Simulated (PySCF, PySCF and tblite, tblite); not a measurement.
**3-vinylphenol (C₈H₈O): a path driven as rotation about a bond, and NMR exchange**

How fast is rotation about a bond in 3-vinylphenol (C₈H₈O) (`C=Cc1cccc(O)c1`), and when do the exchanging lines merge?

Computed with tblite 0.8.0 (tight binding) and PySCF 2.14.0 (DFT, with response routines of our own); each step states its level. Atoms count from 0 throughout.

### Step 1. The molecule as given

17 atoms, charge 0, multiplicity 1; geometry from: force field or distance geometry start.

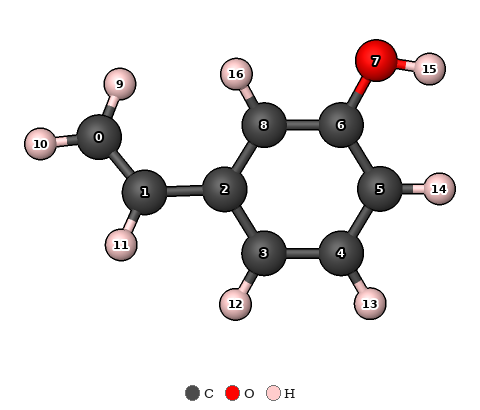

The starting geometry (carbon dark grey, oxygen red, hydrogen pink), atoms numbered.

### Step 2. GFN2-xTB relaxation, start minimum

Job settings and geometry (Å):

```
{"job": {"xc": "GFN2-xTB", "basis": "xTB", "kind": "relax"}, "charge": 0, "multiplicity": 1}
C      2.911200     0.709700    -0.346500
C      2.016600    -0.238800    -0.677400
C      0.622500    -0.261500    -0.243900
C     -0.020200    -1.485900    -0.056500
C     -1.366200    -1.557400     0.334200
C     -2.103500    -0.383400     0.493600
C     -1.476800     0.846300     0.279700
O     -2.152600     2.021300     0.431900
C     -0.132400     0.910700    -0.088300
H      2.635400     1.565100     0.274900
H      3.927600     0.647200    -0.690000
H      2.349000    -1.091500    -1.265300
H      0.529600    -2.419700    -0.164100
H     -1.833800    -2.522300     0.482300
H     -3.145400    -0.435700     0.788800
H     -3.075500     1.815200     0.697700
H      0.307600     1.893000    -0.260900
```

Command:

```bash
$ OMP_NUM_THREADS=1 python ens_run.py task.json out
```

The driver reads the study from task.json and runs its stages one after another.

The log of the run:

```text
step      E/eV     max force
  0    -686.54765    1.107
  1    -686.58150    0.906
  2    -686.59564    0.245
  3    -686.60288    0.247
  4    -686.60578    0.185
  5    -686.60657    0.079
  6    -686.60735    0.112
  7    -686.60850    0.169
  8    -686.60933    0.112
  9    -686.60978    0.054
 10    -686.61008    0.053
 11    -686.61042    0.093
 12    -686.61078    0.083
 13    -686.61111    0.043
 14    -686.61144    0.043
 15    -686.61179    0.080
 16    -686.61219    0.091
 17    -686.61263    0.071
 18    -686.61314    0.074
 19    -686.61371    0.069
 20    -686.61424    0.082
 21    -686.61460    0.052
 22    -686.61484    0.043
 23    -686.61508    0.057
 24    -686.61541    0.091
 25    -686.61579    0.084
 26    -686.61611    0.038
 27    -686.61636    0.037
 28    -686.61661    0.064
 29    -686.61687    0.072
 30    -686.61710    0.043
 31    -686.61728    0.027
 32    -686.61745    0.043
 33    -686.61763    0.061
 34    -686.61782    0.049
 35    -686.61801    0.039
 36    -686.61823    0.043
 37    -686.61851    0.076
 38    -686.61883    0.085
 39    -686.61910    0.054
 40    -686.61931    0.032
 41    -686.61950    0.038
 42    -686.61971    0.058
 43    -686.61995    0.051
 44    -686.62019    0.037
 45    -686.62047    0.042
 46    -686.62080    0.058
 47    -686.62111    0.049
 48    -686.62129    0.044
 49    -686.62151    0.040
 50    -686.62169    0.048
 51    -686.62201    0.053
 52    -686.62218    0.035
 53    -686.62236    0.028
 54    -686.62247    0.040
 55    -686.62258    0.043
 56    -686.62267    0.024
 57    -686.62275    0.024
 58    -686.62286    0.043
 59    -686.62301    0.068
 60    -686.62323    0.077
 61    -686.62345    0.041
 62    -686.62356    0.066
 63    -686.62376    0.043
 64    -686.62390    0.039
 65    -686.62407    0.048
 66    -686.62418    0.025
 67    -686.62432    0.031
 68    -686.62445    0.034
 69    -686.62455    0.027
 70    -686.62463    0.028
 71    -686.62468    0.015
 72    -686.62472    0.020
 73    -686.62477    0.024
 74    -686.62481    0.020
 75    -686.62483    0.013
 76    -686.62484    0.010
 77    -686.62486    0.012
 78    -686.62488    0.009
 79    -686.62489    0.009
 80    -686.62490    0.009
 81    -686.62491    0.010
 82    -686.62492    0.011
 83    -686.62493    0.009
 84    -686.62494    0.009
 85    -686.62495    0.009
 86    -686.62496    0.009
 87    -686.62497    0.007
 88    -686.62497    0.007
 89    -686.62498    0.006
 90    -686.62498    0.007
 91    -686.62499    0.008
 92    -686.62499    0.007
 93    -686.62500    0.008
 94    -686.62500    0.007
 95    -686.62501    0.005
 96    -686.62501    0.003
 97    -686.62502    0.003
```

Relaxing gained 0.077 eV and moved the atoms by 0.26 Å on average (rms).

### Step 3. Relaxed scan, rotation

Job settings and geometry (Å):

```
{"job": {"xc": "GFN2-xTB", "basis": "xTB", "coordinate": [["t", [3, 2, 1, 0], 0.25], ["t", [3, 2, 1, 11], 0.25], ["t", [8, 2, 1, 0], 0.25], ["t", [8, 2, 1, 11], 0.25]], "kind": "drive"}, "charge": 0, "multiplicity": 1}
C      2.849397     0.777177    -0.538577
C      2.050345    -0.281086    -0.479813
C      0.626312    -0.284028    -0.164499
C     -0.044172    -1.507584    -0.089297
C     -1.391772    -1.556581     0.205723
C     -2.102879    -0.390979     0.431118
C     -1.449765     0.834106     0.359352
O     -2.100607     2.011791     0.572238
C     -0.094817     0.884279     0.062987
H      2.505259     1.778969    -0.348499
H      3.893573     0.676469    -0.780811
H      2.465843    -1.262151    -0.677092
H      0.500320    -2.424236    -0.263124
H     -1.898581    -2.508799     0.261582
H     -3.159766    -0.428293     0.661043
H     -3.030046     1.840192     0.765192
H      0.374358     1.852784     0.012566
```

The log of the run:

```text
point  coordinate     E/eV
  0    -72.300     -686.62171
  1    -57.400     -686.60846
  2    -42.600     -686.57513
  3    -27.600     -686.53019
  4    -12.400     -686.49454
  5      2.900     -686.48499
  6     18.100     -686.50530
  7     33.200     -686.54721
  8     48.200     -686.58960
  9     62.900     -686.61547
 10     77.800     -686.62400
 11     92.800     -686.62486
```

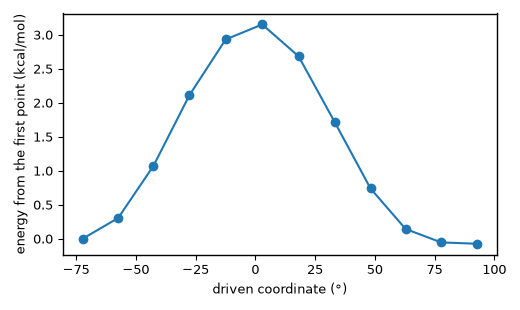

Energy along the scan.

### Step 4. Nudged elastic band, leg 1

Changed since step 3:

```diff
@@ -1,2 +1,2 @@
-{"job": {"xc": "GFN2-xTB", "basis": "xTB", "coordinate": [["t", [3, 2, 1, 0], 0.25], ["t", [3, 2, 1, 11], 0.25], ["t", [8, 2, 1, 0], 0.25], ["t", [8, 2, 1, 11], 0.25]], "kind": "drive"}, "charge": 0, "multiplicity": 1}
+{"job": {"xc": "GFN2-xTB", "basis": "xTB", "kind": "neb"}, "charge": 0, "multiplicity": 1}
 C      2.849397     0.777177    -0.538577
```

The log of the run:

```text
image   E - E0 / eV
  0       0.0000
  1       0.0178
  2       0.1023
  3       0.1390
  4       0.0694
  5       0.0076
  6      -0.0002
```

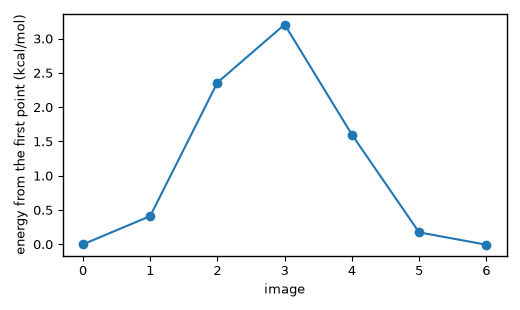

Energy along the band.

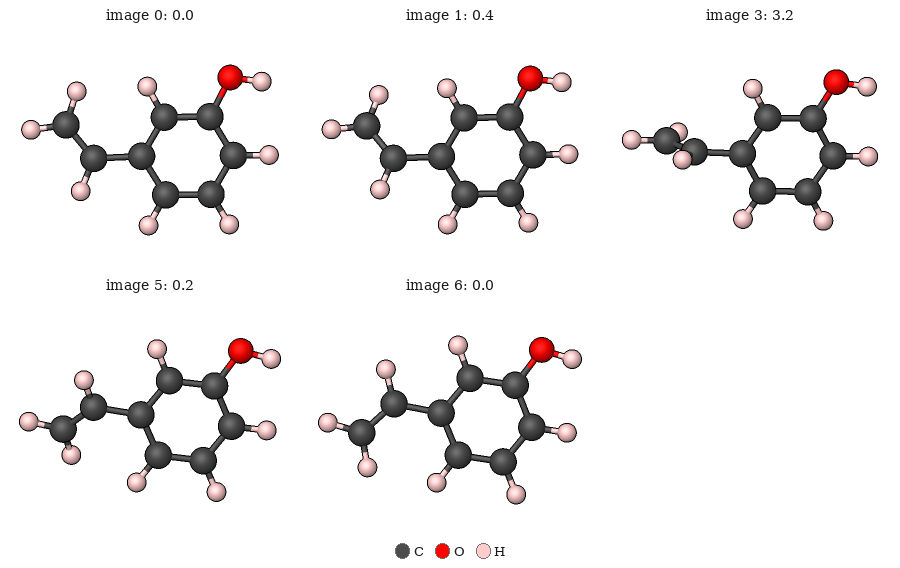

Images along the band, with energies in kcal/mol.

### Step 5. Saddle search, leg 1

Job settings and geometry (Å):

```
{"job": {"xc": "GFN2-xTB", "basis": "xTB", "kind": "saddle"}, "charge": 0, "multiplicity": 1}
C      2.981603     0.253446    -0.108421
C      1.937825     0.036316    -0.887096
C      0.559925    -0.122974    -0.378916
C      0.097778    -1.354893     0.074211
C     -1.195293    -1.476672     0.549796
C     -2.037334    -0.379053     0.585425
C     -1.580561     0.853563     0.135429
O     -2.360370     1.969449     0.154936
C     -0.285144     0.974833    -0.352051
H      2.876489     0.330865     0.961168
H      3.978256     0.359452    -0.502303
H      2.050920    -0.017318    -1.963562
H      0.752815    -2.212998     0.054461
H     -1.554885    -2.435157     0.895192
H     -3.047948    -0.473817     0.961601
H     -3.225945     1.757707     0.524136
H      0.051869     1.937251    -0.704006
```

The log of the run:

```text
step      E/eV     max force
  0    -686.48598   0.0414
  1    -686.48516   0.0902
  2    -686.48624   0.0245
  3    -686.48550   0.0393
  4    -686.48529   0.0315
  5    -686.48533   0.0033
lowest wavenumbers (cm-1): -103.4 129.0 207.0 220.4 315.4 393.3
```

Point group C1; 1 imaginary mode, 103i cm⁻¹, carried by C0, H9, H11, C1. Steps downhill from it reached both ends.

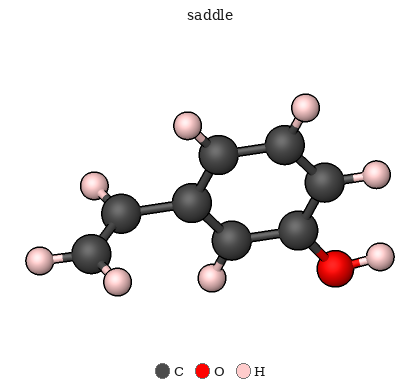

The saddle point.

### Step 6. Shieldings, start: CAM-B3LYP/pcSseg-1

Job settings and geometry (Å):

```
{"job": {"kind": "nmr", "xc": "CAM-B3LYP", "basis": "pcSseg-1", "pop": false}, "charge": 0, "multiplicity": 1}
C      2.849397     0.777177    -0.538577
C      2.050345    -0.281086    -0.479813
C      0.626312    -0.284028    -0.164499
C     -0.044172    -1.507584    -0.089297
C     -1.391772    -1.556581     0.205723
C     -2.102879    -0.390979     0.431118
C     -1.449765     0.834106     0.359352
O     -2.100607     2.011791     0.572238
C     -0.094817     0.884279     0.062987
H      2.505259     1.778969    -0.348499
H      3.893573     0.676469    -0.780811
H      2.465843    -1.262151    -0.677092
H      0.500320    -2.424236    -0.263124
H     -1.898581    -2.508799     0.261582
H     -3.159766    -0.428293     0.661043
H     -3.030046     1.840192     0.765192
H      0.374358     1.852784     0.012566
```

The log of the run:

```text
coarse grid: 14736 points
cycle   1  E = -384.4591214008  dE =  1.919e+00  |g| = 6.225e-01  |ddm| = 4.155e+00
cycle   2  E = -384.4619051078  dE = -2.784e-03  |g| = 6.749e-01  |ddm| = 1.243e+00
cycle   3  E = -384.5381198370  dE = -7.621e-02  |g| = 8.344e-02  |ddm| = 5.758e-01
cycle   4  E = -384.5393556880  dE = -1.236e-03  |g| = 3.194e-02  |ddm| = 8.491e-02
cycle   5  E = -384.5395923098  dE = -2.366e-04  |g| = 6.435e-03  |ddm| = 4.337e-02
cycle   6  E = -384.5396012635  dE = -8.954e-06  |g| = 2.334e-03  |ddm| = 7.809e-03
final grid: 143848 points
cycle   7  E = -384.6252472404  dE = -3.470e-05  |g| = 4.212e-03  |ddm| = 3.098e-02
cycle   8  E = -384.6252469125  dE =  3.279e-07  |g| = 4.463e-03  |ddm| = 8.629e-03
cycle   9  E = -384.6252517440  dE = -4.831e-06  |g| = 6.661e-04  |ddm| = 4.365e-03
cycle  10  E = -384.6252518399  dE = -9.590e-08  |g| = 1.530e-04  |ddm| = 7.101e-04
cycle  11  E = -384.6252518457  dE = -5.854e-09  |g| = 4.558e-05  |ddm| = 2.268e-04
cycle  12  E = -384.6252518463  dE = -5.649e-10  |g| = 1.713e-05  |ddm| = 5.854e-05
converged SCF energy = -384.6252518463

GIAO shielding tensors (ppm)
atom      isotropic    diamagn.    paramagn.     s11        s22        s33       span
  0 C       63.450     254.941    -191.491    -53.509     73.051    170.809    224.318
  1 C       37.499     249.335    -211.835    -81.855     53.488    140.865    222.720
  2 C       36.529     258.415    -221.886    -64.398      2.515    171.469    235.866
  3 C       54.420     252.326    -197.905    -44.879     47.920    160.221    205.099
  4 C       46.093     254.770    -208.678    -68.649     34.422    172.505    241.154
  5 C       64.581     258.765    -194.183    -23.060     62.595    154.209    177.269
  6 C       16.043     254.907    -238.864    -80.946     10.645    118.429    199.375
  7 O      217.108     386.591    -169.483    171.496    217.516    262.312     90.816
  8 C       68.590     253.037    -184.446    -16.513     52.355    169.929    186.442
  9 H       25.505      33.149      -7.644     23.019     23.692     29.803      6.784
 10 H       26.177      27.231      -1.053     24.196     24.737     29.599      5.403
 11 H       25.033      31.008      -5.975     22.398     23.585     29.115      6.717
 12 H       24.964      33.116      -8.153     21.708     24.981     28.203      6.495
 13 H       24.395      30.178      -5.783     21.227     24.893     27.066      5.839
 14 H       25.200      31.569      -6.369     21.799     25.507     28.294      6.495
 15 H       27.556      30.471      -2.915     19.601     26.266     36.800     17.199
 16 H       24.168      34.158      -9.990     19.520     23.616     29.368      9.848
```

Wall time 35 s (1 thread of Arm Neoverse V1, shared host); peak memory 0.99 GiB.

This run: HOMO -7.65 eV, LUMO -0.02 eV; dipole 1.46 D.

[end of part 1 of 2]
